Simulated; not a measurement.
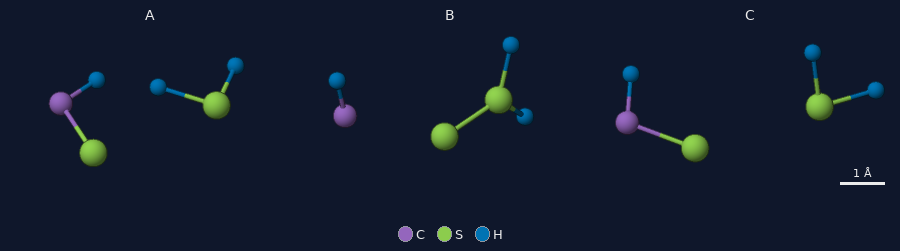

3 geometries from one relaxation of CH$_{3}$S$_{2}$ (charge −1), in shuffled order. Style: ball-and-stick. Shown at a tilt.

All numbers below come from an electronic-structure code, RKS PBE-D4/def2-SVPD. (force threshold 0.03 eV/Å; at most 250 steps)

Order the frames from highest to lowest energy.

B, C, A. They are steps 0, 11, 29, at +869.4 kJ/mol, +30.2 kJ/mol relative to the last. An H atom moves most after the best rigid fit: 1.72 Å. Largest moves by element: H 1.72 Å, S 1.42 Å, C 0.83 Å. Among the contacts that change: S–S 1.630 → 3.368 Å, C–S 2.532 → 1.671 Å, C–H 1.060 → 1.173 Å, H–S 1.360 → 1.419 Å. New bonds form, among them: C–S (2.53 → 1.67 Å). Bonds break, among them: S–S (1.63 → 3.37 Å). Among the angles between lasting bonds that change: H–S–H 115.5° → 90.6°. After 27 accepted moves (29 points after the start) the energy has fallen by 869.4 kJ/mol. The largest force component goes from 15 to 0.02 eV/Å. The line search rejected the trial steps at points 13, 25 of the run, counted from 0. The run took 40 s on 2 threads of Arm Neoverse V2, on a shared host.

Limits of the set-up: the start holds two separate molecules, 2.5 Å apart at their closest, whose relative position is a soft coordinate.
